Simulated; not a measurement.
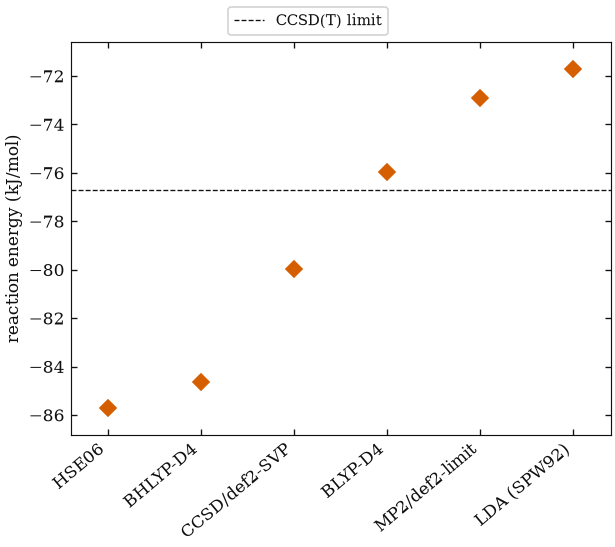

Electronic reaction energy of C₂H₈BClSi (BCC[SiH2]Cl) + H₂ ([H][H]) → CH₅ClSi (C[SiH2]Cl) + CH₅B (BC) (SMILES in brackets) at several levels (functionals in def2-TZVPP unless a basis is named), isolated molecules at PBE0-D4 triple-zeta geometries, minima by their frequencies, no zero-point or thermal terms. The line is frozen-core CCSD(T) at the basis limit (MP2 extrapolated from triple and quadruple zeta, plus CCSD(T) less MP2 in a smaller set). No dispersion term is added to HSE06. The distance of CCSD/def2-SVP to the limit includes basis error.

Question: What do zero-point energy and temperature add?

Answer: Zero-point change 18.2 kJ/mol; at 298.15 K and 1 bar the CCSD(T) limit plus thermal terms gives an enthalpy of reaction of −62.2 and a free energy of −76.3 kJ/mol (harmonic PBE0-D4 modes, ideal gas).

Question: Give the values.

Answer:
```tsv
level	kJ/mol	less CCSD(T) limit
HSE06	−85.7	−9.0
BHLYP-D4	−84.6	−7.9
CCSD/def2-SVP	−80.0	−3.3
BLYP-D4	−75.9	0.8
MP2/def2-limit	−72.9	3.8
LDA (SPW92)	−71.7	5.0
CCSD(T) limit	−76.7	0.0
```

Caveats: one conformer of each flexible molecule.
